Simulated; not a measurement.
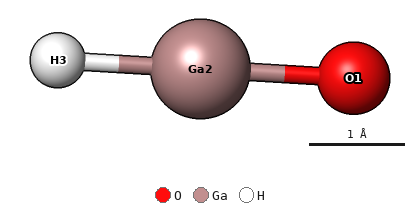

Fig. 1: The structure as given in the input (ball-and-stick view, seen at a tilt; atoms are numbered from 1 in the order of the input). Sticks mark near contacts.

**Single-point calculation of GaHO**

- system: GaHO
- method: HF/def2-TZVPP, RHF

The geometry was optimised with PBE0/def2-SVP.

Input file:
```yaml
crystal:
  periodic: [false, false, false]
  atoms:
    - symbol: O
      position_ang: [-1.670433, -0.372176, -0.108457]
    - symbol: Ga
      position_ang: [-0.300265, 0.519498, -0.246191]
    - symbol: H
      position_ang: [0.975498, 1.349778, -0.374451]
basis:
  gaussian:
    orbitals: def2-TZVPP
hamiltonian:
  xc: hf
```

Command:
```bash
dft run molecule.yaml --threads 1 --pin off --max-ram 3480MiB --events-out events.jsonl --progress --plain --runs-dir runs
```

The program's output:
```
Functional definition: HF
  name "HF"
  exchange = exact_x
  correlation = 0
723 factors; their error is unknown
mean field evaluation 1: about -54379.2343 eV, gradient 5.5e1 eV
mean field evaluation 2: about -54371.4342 eV, gradient 8.4e1 eV
mean field evaluation 4: about -54385.7252 eV, gradient 7.8e-1 eV
mean field evaluation 8: about -54386.5443 eV, gradient 5.1e-1 eV
mean field -54386.54443540 eV, -1998.6686434773 hartree, gradient 3.3e-5 eV, S^2 0.000000; 0 other end points of the search recorded, 0 dependent functions left out
reference -54386.54443540 eV, -1998.6686434773 hartree; 20, 20 occupied and 73, 73 virtual orbitals, 723 factors
Total energy: -54386.54443540 eV, -1998.6686434773 hartree
```

Results in brief:

| quantity | value |
| --- | --- |
| outcome | converged |
| total energy | −1998.668643 hartree |
| basis functions | 93 |
| SCF solution under orbital rotations | stable |
| hardware | 1 thread of Arm Neoverse V1, 24 GiB of memory available, shared host |
| wall time | 0.54 s |
| peak memory | 0.12 GiB |
